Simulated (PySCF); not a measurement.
**C5H10ClNSi2: density, localisation and related maps**

The calculation's input:

```
{"job": {"kind": "nmr", "xc": "PBE0", "basis": "pcSseg-1"}, "charge": 0, "multiplicity": 1}
N      0.361648     1.437729     2.384807
C     -0.074990     1.332645     1.333077
C     -0.598590     1.192924     0.003907
C     -2.125470     0.982515    -0.054682
Cl    -3.049219     1.429027     1.400908
C     -1.912475    -0.510097    -0.298812
C     -0.426694    -0.229966    -0.594132
Si     0.878566    -1.390325     0.188887
Si     2.989479    -0.474352    -0.036823
H     -0.220973     2.022880    -0.600787
H     -2.585946     1.506898    -0.892060
H     -2.056930    -1.096960     0.606115
H     -2.501001    -0.947034    -1.102482
H     -0.264719    -0.145153    -1.670338
H      0.677777    -2.657524    -0.531822
H      0.435862    -1.636497     1.564069
H      4.007085    -1.367530     0.516029
H      3.330028    -0.267766    -1.450444
H      3.126759     0.827837     0.615390
```

Run with:

```sh
OMP_NUM_THREADS=1 python probes_run.py task.json out
```

Geometry: GFN2-xTB.

All numbers below come from PySCF 2.14.0, PBE0/pcSseg-1, SCF density, gas phase, non-relativistic.

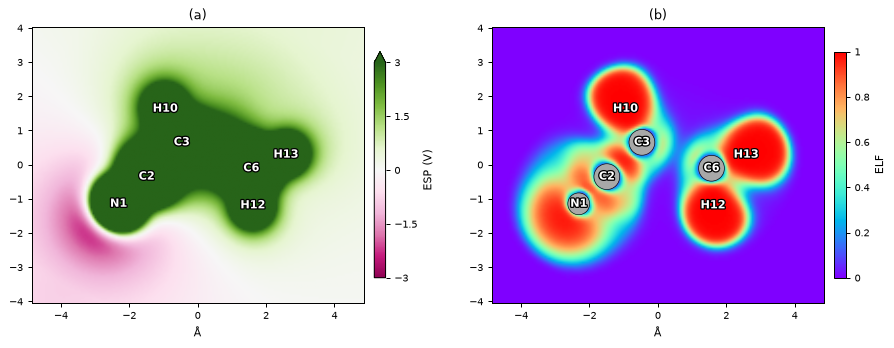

Figure 1. (a) electrostatic potential; (b) ELF on the plane of atoms H12, C6 and H13. Grey discs cover the atomic cores in the ELF map.

### Read the bonding off the picture.

The section cuts through N, C and H sites.
C–N (1.14 Å): the ELF peaks at about 0.85 between the atoms: a multiple bond.
C–C (1.44 Å): the ELF peaks at about 0.95 between the atoms: localised, covalent bonding.
C–H (1.09 Å): the ELF climbs to about 1 towards the hydrogen, as it does in any bond to H: a covalent bond by its length.
The ELF also peaks beside N1, away from the bonds: lone-pair regions.
In this plane, outside the dense part of the molecule, the potential is most negative (−2.2 V) near N1.

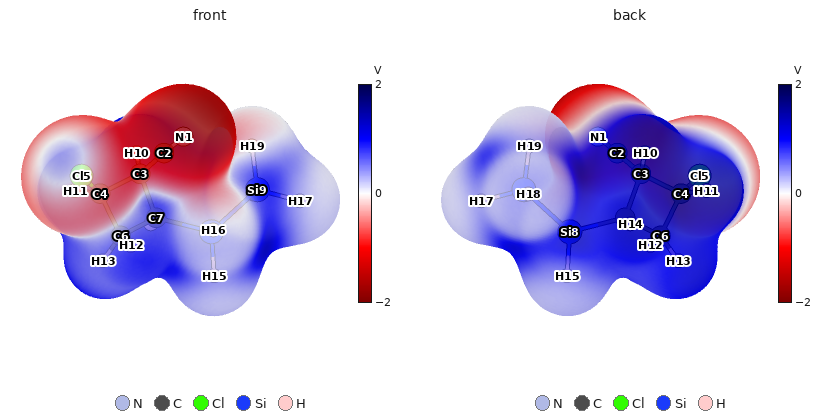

Figure 2. The molecular electrostatic potential painted on the density surface at 0.002 e/bohr³, seen from the front and from behind; red is negative and blue positive.

### Which sites attract a positive test charge, and which a negative one?

A positive charge is drawn to the negative regions and a negative charge to the positive ones. The most negative region (about −1.8 V) lies over N1, the most positive (about +1.5 V) over the C and H atoms. Cl5 shows a σ-hole: about +0.2 V at the tip opposite its bond, against about −0.6 V on its flanks. N1 is a likely acceptor of a hydrogen bond.

Time and hardware: the PBE0/pcSseg-1 NMR shielding run behind this (19 atoms in its input) needed 69 s of wall time on one thread of Arm Neoverse V1, with a peak memory of 1.1 GiB. The host was shared with other jobs, which can slow a run.
